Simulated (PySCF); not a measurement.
# Rn: atomic calculation

Rn, configuration 1s2 2s2 2p6 3s2 3p6 3d10 4s2 4p6 4d10 4f14 5s2 5p6 5d10 6s1 6p6 6d1, multiplicity 3. Computed at this level: unrestricted HF, ANO-RCC-VTZP, spin-free X2C-1e, Gaussian nucleus (PySCF).

Input file:
```python
from pyscf import gto, scf, dft, mp, cc
import basis_set_exchange as bse
mol = gto.M(atom="Rn 0 0 0", charge=0, spin=2, symmetry="D2h",
            basis=gto.basis.parse(bse.get_basis("ANO-RCC-VTZP", elements=["Rn"], fmt="nwchem")),
            nucmod="G")
mf = scf.UHF(mol).sfx2c1e()
mf.irrep_nelec = {'Ag': (12, 11), 'B1g': (4, 3), 'B2g': (3, 3), 'B3g': (3, 3), 'Au': (1, 1), 'B1u': (7, 7), 'B2u': (7, 7), 'B3u': (7, 7)}
mf.kernel()
```

The script is an equivalent of what the driver set up; the driver started from orbitals of its own, so the log can be shorter than this script's would be, and it computed the properties (radii, ⟨L²⟩, response) afterwards. It held the occupations shell by shell, which the script's counts by irreducible representation don't always enforce.

Hardware: 1 CPU thread, shared host.

Log (extracts):
```
damping factor = 0
level_shift factor = 0
DIIS = <class 'pyscf.scf.diis.CDIIS'>
diis_start_cycle = 1
diis_space = 10
diis_damp = 0
SCF conv_tol = 1e-09
SCF conv_tol_grad = None
number electrons alpha = 44  beta = 42
cycle= 1 E= -23553.8249265771  delta_E= -0.00365  |g|= 0.0207  |ddm|= 0.0615
cycle= 2 E= -23553.8252686646  delta_E= -0.000342  |g|= 0.00727  |ddm|= 0.0188
cycle= 3 E= -23553.8253261494  delta_E= -5.75e-05  |g|= 0.00158  |ddm|= 0.00983
cycle= 4 E= -23553.8253285966  delta_E= -2.45e-06  |g|= 0.000377  |ddm|= 0.00222
cycle= 5 E= -23553.825328678  delta_E= -8.13e-08  |g|= 0.000156  |ddm|= 0.000326
cycle= 6 E= -23553.8253286907  delta_E= -1.28e-08  |g|= 3.74e-05  |ddm|= 0.000134
cycle= 7 E= -23553.8253286922  delta_E= -1.52e-09  |g|= 3.81e-06  |ddm|= 6.28e-05
cycle= 8 E= -23553.8253286923  delta_E= -4.37e-11  |g|= 4.66e-07  |ddm|= 5.43e-06
converged SCF energy = -23553.8253286923  <S^2> = 2.025382  2S+1 = 3.0168739
```

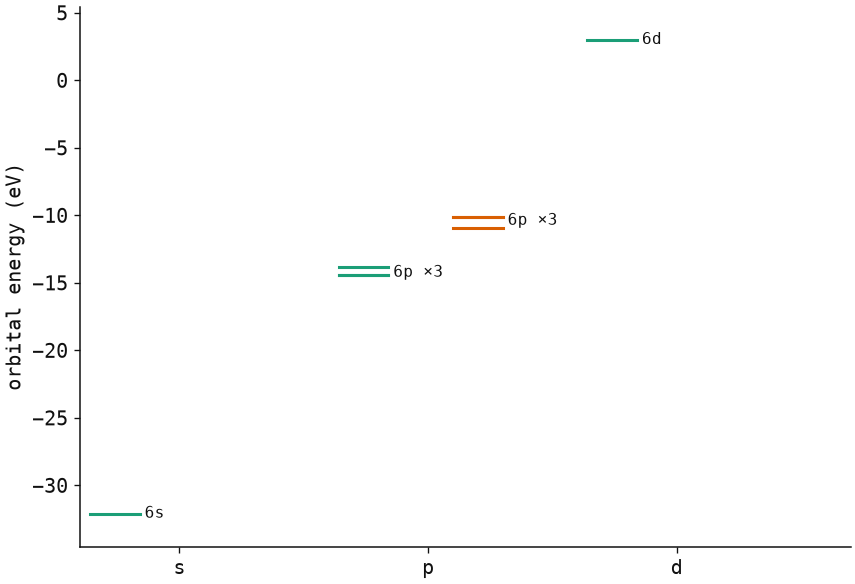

*Orbital energies of the mean field, from the top down to −32.1 eV, by angular momentum, α spin at the left of each column and β at the right; ×n counts the orbitals under one label. Empty levels that the record names by l alone aren't drawn.*

The highest filled orbital is 6d α at 2.98 eV, the lowest empty one s β at −18.1 eV. A filled level above zero isn't a property of the atom (see the remarks).

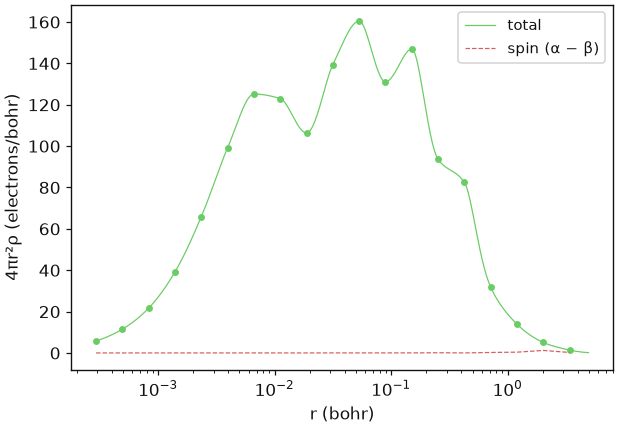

*Spherically averaged radial density 4πr²ρ of the mean field and its spin part; markers are the stored points, which are sparse, and the line is a monotone interpolation between them.*

The largest stored value is 160 electrons/bohr at r = 0.053 bohr. Root-mean-square radii of the shells: 5s 0.821, 5p 0.922, 5d 1.14, 6s 2.01, 6p 2.61, 6d 2.85 bohr. That of 6d is set by the basis, since the level lies above zero.

Summary:

| quantity | value |
| --- | --- |
| outcome | converged; a filled orbital lies above zero |
| total energy | −23553.8253 hartree |
| ⟨S²⟩ | 2.025 |
| ⟨L²⟩ | 6.06 |
| SCF iterations | 8 |
| CPU time | 3.2 s (integrals apart) |

Notes:

The highest filled orbital (6d, 2.98 eV) lies above zero. In Hartree–Fock a filled orbital of a neutral or positive species feels an attractive Coulomb tail and is bound, so this shows that the basis lacks functions of the right size for that shell. Its level and radius, and the total energy, are faults of the basis and not properties of the atom. The driver held the occupations shell by shell, and empty s levels lie below the filled 6p. Radii and densities are those of the two-component orbitals, without the picture-change correction, so the innermost s shells come out slightly too small (about 1 % for 1s near Z = 40, more for heavier atoms). This is not the ground configuration of the species.
